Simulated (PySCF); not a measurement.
**NMR shielding calculation of Si₂PH₇O**

The run: NMR shielding calculation of Si₂PH₇O, SMILES [SiH3]O[SiH2]P. Method and program: GIAO WP04/ANO-RCC-VDZP NMR shielding, non-relativistic, gas phase (PySCF 2.14.0).

Some settings of this run were made unusual or wrong on purpose. The geometry comes from this level: GFN2-xTB. Figures and captions count atoms from 1; the log counts them from 0 in places.

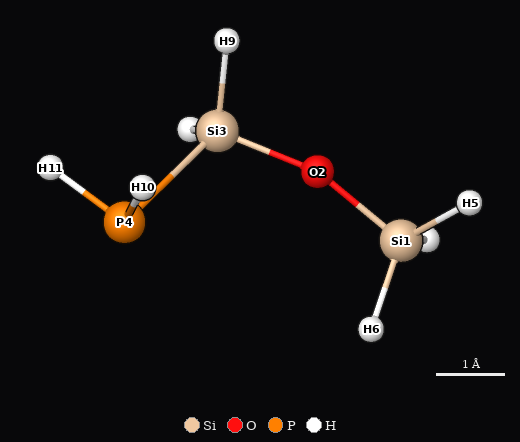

Figure 1. The input geometry (ball-and-stick view, seen at a tilt; atoms are numbered from 1 in the order of the input).

The input
```
{"job": {"kind": "nmr", "xc": "WP04", "basis": "ANO-RCC-VDZP", "pop": true, "scf": {"damp": 2.0, "max_cycle": 79}}, "charge": 0, "multiplicity": 1}
Si    -2.090531    -0.554643     0.259956
O     -0.755104     0.302461    -0.080967
Si     0.742627     0.896405     0.029523
P      2.187712    -0.814477    -0.030331
H     -2.881632    -0.469772    -0.963968
H     -1.690747    -1.922458     0.581559
H     -2.728638     0.108377     1.394881
H      0.884507     1.573312     1.319764
H      0.826177     1.828648    -1.094860
H      2.201088    -0.940631    -1.409071
H      3.309965    -0.004551    -0.032448
```

The first line tells a small driver script what to run in PySCF; the rest is the geometry in Å.

Machine: 1 CPU thread, shared host.

Command:
```bash
OMP_NUM_THREADS=1 python <driver script> task.json out
```

Output
```
damping 2.00 in the first 6 cycles
final grid: 84592 points
cycle   1  E = -1010.9789225969  dE =  2.780e-01  |g| = 1.046e+00  |ddm| = 4.153e+00
cycle   2  E = -1009.4199801565  dE =  1.559e+00  |g| = 2.838e+00  |ddm| = 1.712e+00
cycle   3  E = -997.1729827389  dE =  1.225e+01  |g| = 7.299e+00  |ddm| = 1.283e+01
cycle   4  E = -900.1198075321  dE =  9.705e+01  |g| = 8.886e+00  |ddm| = 1.200e+02
cycle   5  E = -848.7993716697  dE =  5.132e+01  |g| = 1.294e+01  |ddm| = 2.914e+02
cycle   6  E = -943.8492403881  dE = -9.505e+01  |g| = 6.782e+00  |ddm| = 4.156e+02
cycle   7  E = -801.4295539373  dE =  1.424e+02  |g| = 1.249e+01  |ddm| = 3.926e+01
cycle   8  E = -978.5864004755  dE = -1.772e+02  |g| = 6.018e+00  |ddm| = 3.378e+01
cycle   9  E = -995.8878241287  dE = -1.730e+01  |g| = 4.958e+00  |ddm| = 1.370e+01
cycle  10  E = -1005.5155501336  dE = -9.628e+00  |g| = 3.220e+00  |ddm| = 1.632e+01
cycle  11  E = -1010.8282957160  dE = -5.313e+00  |g| = 1.097e+00  |ddm| = 1.036e+01
cycle  12  E = -1011.0955827072  dE = -2.673e-01  |g| = 5.376e-01  |ddm| = 1.306e+00
cycle  13  E = -1011.1824801933  dE = -8.690e-02  |g| = 1.745e-01  |ddm| = 8.724e-01
cycle  14  E = -1011.1868450605  dE = -4.365e-03  |g| = 8.236e-02  |ddm| = 2.573e-01
cycle  15  E = -1011.1898957062  dE = -3.051e-03  |g| = 1.251e-02  |ddm| = 1.453e-01
cycle  16  E = -1011.1899372084  dE = -4.150e-05  |g| = 2.401e-03  |ddm| = 1.530e-02
cycle  17  E = -1011.1899392249  dE = -2.017e-06  |g| = 8.589e-04  |ddm| = 5.013e-03
cycle  18  E = -1011.1899395291  dE = -3.042e-07  |g| = 1.600e-04  |ddm| = 1.517e-03
cycle  19  E = -1011.1899395393  dE = -1.021e-08  |g| = 2.543e-05  |ddm| = 2.658e-04
cycle  20  E = -1011.1899395395  dE = -2.142e-10  |g| = 3.416e-06  |ddm| = 3.972e-05
converged SCF energy = -1011.1899395395

GIAO shielding tensors (ppm)
atom      isotropic    diamagn.    paramagn.     s11        s22        s33       span
  0 Si     470.370     885.498    -415.128    445.676    449.038    516.396     70.720
  1 O      309.236     376.449     -67.212    270.979    321.832    334.899     63.919
  2 Si     439.031     886.916    -447.885    388.202    443.940    484.952     96.750
  3 P      616.287     977.298    -361.010    566.478    616.211    666.173     99.695
  4 H       27.612      31.117      -3.505     24.203     26.123     32.511      8.308
  5 H       27.476      32.162      -4.685     23.754     26.868     31.807      8.053
  6 H       27.549      30.926      -3.378     24.268     26.027     32.351      8.083
  7 H       27.146      31.786      -4.640     23.492     26.265     31.681      8.189
  8 H       26.800      31.951      -5.151     22.830     26.019     31.550      8.721
  9 H       31.095      32.324      -1.229     26.562     28.641     38.082     11.520
 10 H       31.521      30.000       1.520     27.099     28.340     39.123     12.024
```

What the run reported

| quantity | value |
| --- | --- |
| outcome | converged |
| total energy | −1011.189940 hartree |
| HOMO | −8.49 eV |
| LUMO | −1.70 eV |
| dipole moment | 0.15 D |
| isotropic shielding, Si | 439.0 to 470.4 ppm |
| isotropic shielding, O | 309.2 ppm |
| isotropic shielding, P | 616.3 ppm |
| isotropic shielding, H | 26.8 to 31.5 ppm |
| wall time | 17 s |
| peak memory | 0.64 GiB |

Some settings of this run were drawn to be unusual or wrong. It converged; results that depend on the unusual settings are not reference values.

Hardware used: one thread of Arm Neoverse V1. The machine was shared with other jobs.
